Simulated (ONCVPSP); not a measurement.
# An ONCV potential for Cu, from input to tests

Aim: build the potential from the settings below, then test how well it stands in for the atom: other configurations, scattering, ghost states and the plane-wave cutoff that it needs.

The numbers are computed with ONCVPSP 4.0.1.1 (patched build) (PBE, scalar-relativistic, spin-unpolarised reference atom).

## Step 1: The design

Typed settings, in words:

```json
{
 "element": "copper (Cu, Z = 29)",
 "type": "optimised norm-conserving Vanderbilt (ONCV)",
 "frozen core": "[Ne] 3s2",
 "valence charge": "17",
 "reference configuration": "3p6 3d10 4s1",
 "partial waves": "4s: rc 2.20 bohr, ncon 3, nbas 7, qcut 2.7 1/bohr, 3 projectors, debl 3.2 Ha; 3p: rc 0.70 bohr, ncon 4, nbas 7, qcut 9.8 1/bohr, 2 projectors, debl 0.6 Ha; 3d: rc 1.50 bohr, ncon 4, nbas 8, qcut 11.2 1/bohr, 1 projector",
 "local potential": "polynomial inside 0.50 bohr (lpopt 5, dvloc0 1 Ha)",
 "core correction": "not asked for"
}
```

The nodes and maxima of the atom's own shells, from an earlier all-electron run, set the scale for the radii.

All-electron outer shells of the reference configuration (PBE, scalar-relativistic, ld1.x):

```json
{"shell": "3s", "level (eV)": "-114.70", "outermost node (bohr)": "0.29", "outermost maximum (bohr)": "0.61"}
{"shell": "3p", "level (eV)": "-72.14", "outermost node (bohr)": "0.26", "outermost maximum (bohr)": "0.62"}
{"shell": "3d", "level (eV)": "-5.04", "outermost node (bohr)": "–", "outermost maximum (bohr)": "0.60"}
{"shell": "4s", "level (eV)": "-4.61", "outermost node (bohr)": "0.89", "outermost maximum (bohr)": "2.27"}
{"shell": "4p", "level (eV)": "-0.70", "outermost node (bohr)": "0.97", "outermost maximum (bohr)": "3.65"}
```

## Step 2: Generating the potential

Input file Cu.dat:

```
# ATOM AND REFERENCE CONFIGURATION
# atsym  z   nc   nv     iexc    psfile
  Cu 29.00    4    3        4      upf
#
#   n    l    f
    1    0    2.00
    2    0    2.00
    2    1    6.00
    3    0    2.00
    3    1    6.00
    3    2   10.00
    4    0    1.00
#
# PSEUDOPOTENTIAL AND OPTIMIZATION
# lmax
    2
#
#   l,   rc,      ep,       ncon, nbas, qcut
    0    2.20    0.00    3    7    2.70
    1    0.70    0.00    4    7    9.80
    2    1.50    0.00    4    8   11.20
#
# LOCAL POTENTIAL
# lloc, lpopt,  rc(5),   dvloc0
    4    5    0.50    1.00
#
# VANDERBILT-KLEINMAN-BYLANDER PROJECTORs
# l, nproj, debl
    0    3    3.20
    1    2    0.60
    2    1    1.40
#
# MODEL CORE CHARGE
# icmod, fcfact, rcfact
    0    0.00    0.00
#
# LOG DERIVATIVE ANALYSIS
# epsh1, epsh2, depsh
   -4.00    5.00    0.02
#
# OUTPUT GRID
# rlmax, drl
    6.00    0.01
#
# TEST CONFIGURATIONS
# ncnf
    4
# nvcnf
#   n    l    f
    3
    3    1    6.00
    3    2   10.00
    4    0    0.00
#
    3
    3    1    6.00
    3    2    9.00
    4    0    0.00
#
    3
    3    1    6.00
    3    2    8.00
    4    0    0.00
#
    3
    3    1    6.00
    3    2   10.00
    4    0    0.50
#
```

On the command line:

```console
oncvpsp.x < Cu.dat > Cu.out
```

Output in Cu.out (without the consistency checks and plot data):

```text
ONCVPSP  (Optimized Norm-Conservinng Vanderbilt PSeudopotential)
scalar-relativistic version 4.0.1.1, modified

#   n    l    f        energy (Ha)
    1    0    2.00    -3.2527452E+02
    2    0    2.00    -3.9045224E+01
    2    1    6.00    -3.3698282E+01
    3    0    2.00    -4.2152924E+00
    3    1    6.00    -2.6512387E+00
    3    2   10.00    -1.8516466E-01
    4    0    1.00    -1.6941097E-01

Reference configufation results
  iterations    31
  all-electron total energy (Ha)   -1.65484922D+03

Begin loop to  construct optimized pseudo wave functions
and semi-local pseudopoentials for all angular momenta

   Wellstate for l =  0  n =  6
     eigenvalue =   3.0306
     asymptotic potential =   3.5306
     half-point radius =  3.4986

   Wellstate for l =  0  n =  8
     eigenvalue =   6.2306
     asymptotic potential =   6.7306
     half-point radius =  3.9601

Calculating optimized projector #   1

 for l=   0

    Fraction of norm inside rc  0.308701
    Optimizing pswf for qcut=   2.69 a_B^-1,  ecut=   3.63 Ha
    Residual kinetic energy error=  1.58D-03 Ha

    Energy error per electron        Cutoff
         Ha          eV             Ha
         0.01000     0.27211        2.06
         0.00100     0.02721        4.30
         0.00010     0.00272       25.93
         0.00001     0.00027       47.54

Calculating optimized projector #   2

 for l=   0

    Fraction of norm inside rc  0.169366
    Optimizing pswf for qcut=   2.69 a_B^-1,  ecut=   3.63 Ha
    Residual kinetic energy error=  2.06D-01 Ha

    Energy error per electron        Cutoff
         Ha          eV             Ha
         0.01000     0.27211       18.07
         0.00100     0.02721       37.79
         0.00010     0.00272       61.14

Calculating optimized projector #   3

 for l=   0

    Fraction of norm inside rc  0.113625
    Optimizing pswf for qcut=   2.69 a_B^-1,  ecut=   3.63 Ha
    Residual kinetic energy error=  8.96D-01 Ha

    Energy error per electron        Cutoff
         Ha          eV             Ha
         0.01000     0.27211       14.91
         0.00100     0.02721       46.31
         0.00010     0.00272       79.90

WARNING wellstate: negative energy specified for n= 4 l=  1
WARNING scattering state with energy  0.25000000
WARNING will be used for the first projector

   Wellstate for l =  1  n =  4
     eigenvalue =   0.2500
     asymptotic potential =   0.7500
     half-point radius =  3.6472

Calculating optimized projector #   1

 for l=   1

    Fraction of norm inside rc  0.487637
    Optimizing pswf for qcut=   9.81 a_B^-1,  ecut=  48.09 Ha
    Residual kinetic energy error=  4.63D-03 Ha

    Energy error per electron        Cutoff
         Ha          eV             Ha
         0.01000     0.27211       34.26
         0.00100     0.02721      206.87
         0.00010     0.00272      289.34
         0.00001     0.00027      335.27

Calculating optimized projector #   2

 for l=   1

    Fraction of norm inside rc  0.027386
    Optimizing pswf for qcut=   9.81 a_B^-1,  ecut=  48.09 Ha
    Residual kinetic energy error=  3.06D-04 Ha

    Energy error per electron        Cutoff
         Ha          eV             Ha
         0.01000     0.27211       24.39
         0.00100     0.02721       34.36
         0.00010     0.00272      122.98
         0.00001     0.00027      381.80

Calculating optimized projector #   1

 for l=   2

    Fraction of norm inside rc  0.816690
    Optimizing pswf for qcut=  11.21 a_B^-1,  ecut=  62.79 Ha
    Residual kinetic energy error=  1.03D-05 Ha

    Energy error per electron        Cutoff
         Ha          eV             Ha
         0.01000     0.27211       40.38
         0.00100     0.02721       47.55
         0.00010     0.00272       53.47
         0.00001     0.00027       67.30

Construct Vanderbilt / Kleinmman-Bylander projectors

B matrix Hermiticity error, ll=   0
   1   2   -1.2690E-04
   1   3   -1.0045E-04
   2   3   -1.9531E-04

  Orthonormal projector coefficients  2.4044E+01  7.5131E+00  1.6925E+00

B matrix Hermiticity error, ll=   1
   1   2    3.4948E-04

  Orthonormal projector coefficients  3.0794E+01  1.0979E+01

Pseudoatom total energy -144.153235

Diagnostic tests using Vanderbilt-Kleinman-Bylander pseudopotentials
  1 or more projectors used as specified by nproj input data

   l    rcore       rmatch      e in        delta e   norm test  slope test

   0   2.2090325   2.2761035  -0.1694110   0.0000380   1.0001052   1.0538261
   0   2.2090325   2.2761035   3.0305890   0.0005452   1.0000430   1.0000430
   0   2.2090325   2.2761035   6.2305890   0.0004360   1.0005605   1.0005605

   1   0.7004704   0.7217382  -2.6512387  -0.0000908   1.0002258   1.0003519
   1   0.7004704   0.7217382   0.2500000   0.0000676   1.0005597   1.0005597

   2   1.5063689   1.5521055  -0.1851647  -0.0000018   0.9999992   1.0000069

 Testing for bound ghosts
   n   l    E NL Schr. Eq   E Basis Diag.   E Cutoff

       0                      -10.140217     53.39  WARNING - GHOST(-)
   1   0       -0.169373       -0.161920     53.39

   2   1       -2.651329       -2.633337    451.15

   3   2       -0.185166       -0.182466    113.88

 Testing for highly-localized positive-energy ghosts
       l    <radius>/rc     E Basis Diag.   E Cutoff

       0        0.623552        9.804947     53.39  WARNING - GHOST(+)

Test configuration 0

   n   l     f        eae           eps        diff
   1   0  2.0000 -325.27451999
   2   0  2.0000  -39.04522397
   2   1  6.0000  -33.69828223
   3   0  2.0000   -4.21529237
   3   1  6.0000   -2.65123870   -2.65132948   -9.08D-05
   3   2 10.0000   -0.18516466   -0.18516647   -1.80D-06
   4   0  1.0000   -0.16941097   -0.16937297    3.80D-05

    Total energies and differences
      AE_ref= -1.65484922D+03  AE_tst= -1.65484922D+03  dif=  0.00D+00
      PS_ref= -1.44153235D+02  PS_tst= -1.44153235D+02  dif= -1.14D-13
      PSP excitation error=  1.14D-13

Test configuration 1

   n   l     f        eae           eps        diff
   1   0  2.0000 -325.59186900
   2   0  2.0000  -39.35290449
   2   1  6.0000  -34.00678728
   3   0  2.0000   -4.53200588
   3   1  6.0000   -2.96913099   -2.96732637    1.80D-03
   3   2 10.0000   -0.50194273   -0.50255490   -6.12D-04

    Total energies and differences
      AE_ref= -1.65484922D+03  AE_tst= -1.65454971D+03  dif=  3.00D-01
      PS_ref= -1.44153235D+02  PS_tst= -1.43853829D+02  dif=  2.99D-01
      PSP excitation error=  1.07D-04

Test configuration 2

   n   l     f        eae           eps        diff
   1   0  2.0000 -326.21755518
   2   0  2.0000  -39.99094519
   2   1  6.0000  -34.64342349
   3   0  2.0000   -5.15541721
   3   1  6.0000   -3.58743895   -3.59060991   -3.17D-03
   3   2  9.0000   -1.08881248   -1.09051581   -1.70D-03

    Total energies and differences
      AE_ref= -1.65484922D+03  AE_tst= -1.65376575D+03  dif=  1.08D+00
      PS_ref= -1.44153235D+02  PS_tst= -1.43068564D+02  dif=  1.08D+00
      PSP excitation error= -1.20D-03

Test configuration 3

psatom: WARNING lschvkbb convergence error n,l,iter=   3   2   3
ea(ii),et,emin,emax -1.851665E-01 -2.036831E-01 -2.036831E-01 -2.036831E-01
run_config: WARNING for fully non-local PS atom, stg. 1
 WARNING no output for configuration 4

Test configuration 4

   n   l     f        eae           eps        diff
   1   0  2.0000 -325.42463590
   2   0  2.0000  -39.19106666
   2   1  6.0000  -33.84449351
   3   0  2.0000   -4.36527124
   3   1  6.0000   -2.80180085   -2.80094873    8.52D-04
   3   2 10.0000   -0.33555824   -0.33575333   -1.95D-04
   4   0  0.5000   -0.29759291   -0.29750813    8.48D-05

    Total energies and differences
      AE_ref= -1.65484922D+03  AE_tst= -1.65473295D+03  dif=  1.16D-01
      PS_ref= -1.44153235D+02  PS_tst= -1.44037042D+02  dif=  1.16D-01
      PSP excitation error=  8.23D-05
```

Run time: 4.6 s. Hardware: 1 thread of Neoverse-N1, shared host.

The projector energies used in the p channel were -2.651, 0.250 Ha; the program set a typed value aside.

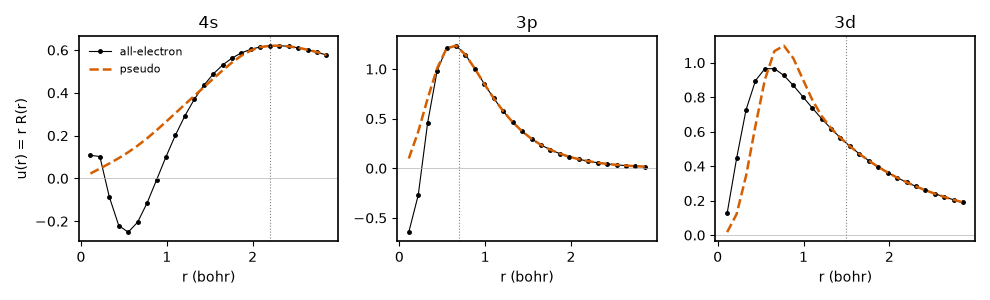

All-electron and pseudo partial waves (4s, 3p, 3d), with the matching radii dotted. The curves join 26 sampled radii, too few to resolve the innermost nodes.

## Step 3: Transferability, from the output's test configurations

1 test gave no usable energy difference (3p6 3d8 4s0).

Excitation and ionisation energies from 3p6 3d10 4s1, with the error of the potential.

```csv
valence configuration,charge,ΔE all-electron (eV),error AE − PS (meV)
3p6 3d10 4s0,+1,8.150,+2.9
3p6 3d9 4s0,+2,29.483,-33
3p6 3d10 4s0.5,+0.5,3.164,+2.2
```

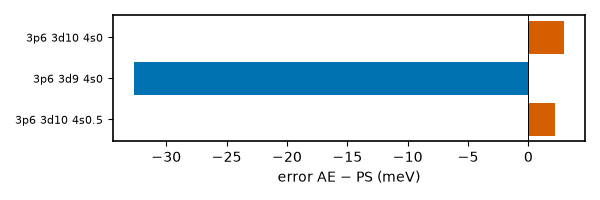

Error of the potential in each test configuration.

## Step 4: Logarithmic derivatives

Taken from the files of the generation run. The phase is arctan(r·R′/R) of the radial function R, unwrapped, with energies in Ha. A pole is an energy at which the radial function vanishes at the test radius. The pseudo phase is shifted by a multiple of π to meet the all-electron one at the reference energy. Levels narrower than the energy grid can be missing from the poles. The last column is the largest difference on the grid between −0.5 and +0.5 Ha.

| channel | radius (bohr) | reference (Ha) | poles AE | poles PS | window around the reference with phases within 0.05 rad (Ha) | largest difference near zero (rad) |
| --- | --- | --- | --- | --- | --- | --- |
| s | 2.24 | -0.17 | 1.23 | 1.23 | the whole range | 0.000 |
| p | 0.71 | -2.65 | none | none | the whole range | 0.000 |
| d | 1.52 | -0.19 | 0.28 | 0.29 | below 1.2 | 0.008 |

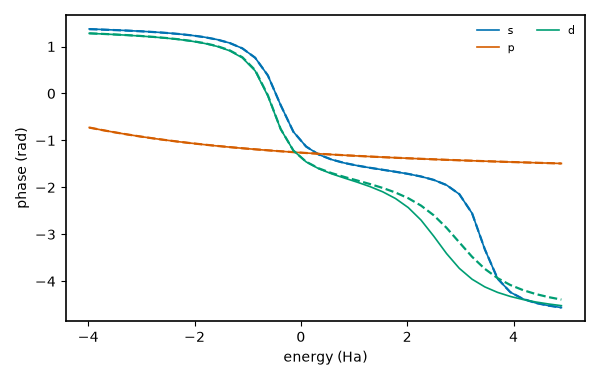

All-electron (solid) and pseudo (dashed) phases against energy.

## Step 5: Convergence and ghost test

From the same output: the cutoffs (Ha) at which the residual kinetic energy of the hardest occupied pseudo-wave falls to 1 and 0.1 mHa per electron are 207 Ha and 289 Ha.

The program's own ghost test: GHOST(-) flagged for s at -275.9 eV; GHOST(+) flagged for s at 266.8 eV.

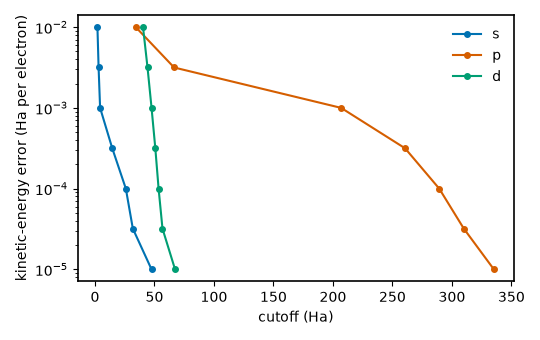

Convergence profile of the first projector's wave in each channel.

## Step 6: Outcome

| quantity | value |
| --- | --- |
| cutoffs for 1 and 0.1 mHa per electron, occupied waves | 207 Ha and 289 Ha |
| bound ghosts | s at -275.93 eV |
| GHOST(+) flags | s at 267 eV |
| largest test error (AE − PS) | -33 meV, for 3p6 3d9 4s0 (1 test unsolved) |
| largest phase difference near zero energy, channels read | 0.008 rad |
| projector energies reset by the program | p: -2.651, 0.250 Ha |

It has a bound ghost (s), a state that the atom doesn't have, and that rules the file out. The worst unpolarised test, 3p6 3d9 4s0, is off by 33 meV on 29.5 eV; by total energies transferability rates as fair where solved. Of the tests 1 gave no usable energy difference, which is a warning in itself. By its cutoff, 207 Ha for the looser tolerance, it is very hard. At the looser tolerance the 3p wave is the slowest; 3d needs 48 Ha. Near zero energy the phases of the channels with partial waves agree within 0.008 rad. The program also flags highly localised states, GHOST(+) (s).
